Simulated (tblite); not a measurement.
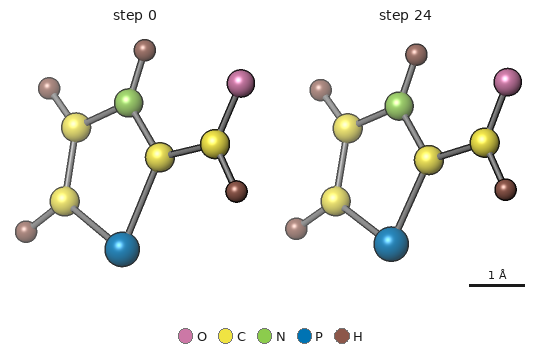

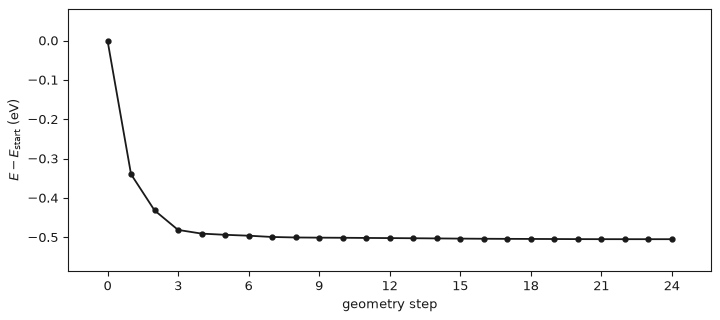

First and last geometry of a relaxation of C₄H₄NOP, with the history of the run. Style: ball-and-stick. Shown from a free direction.

All numbers below come from GFN2-xTB geometry optimisation, gas phase (tblite). 

### Read the history and describe the run.

It converged. The atom that moves furthest after the best rigid fit is the P atom (0.11 Å). By element the largest moves are P 0.11 Å, H 0.10 Å, O 0.09 Å, N 0.06 Å, C 0.06 Å. Among the contacts that change: C–P 1.873 → 1.743 Å, C–P 1.852 → 1.751 Å, C–N 1.388 → 1.339 Å, C–O 1.241 → 1.215 Å. Among the angles between lasting bonds that change: C–C–P 122.6° → 128.6°, P–C–H 119.3° → 124.1°, C–P–C 83.7° → 88.2°. Over 24 geometry steps the energy falls by 0.505 eV.

```csv
step,"E − E(0), eV"
0,0.0000
1,-0.3399
2,-0.4318
3,-0.4814
4,-0.4908
5,-0.4938
6,-0.4961
7,-0.4993
8,-0.5006
9,-0.5011
10,-0.5014
11,-0.5018
12,-0.5022
13,-0.5026
14,-0.5030
15,-0.5035
16,-0.5039
17,-0.5041
18,-0.5043
19,-0.5046
20,-0.5048
21,-0.5049
22,-0.5050
23,-0.5050
24,-0.5050
```
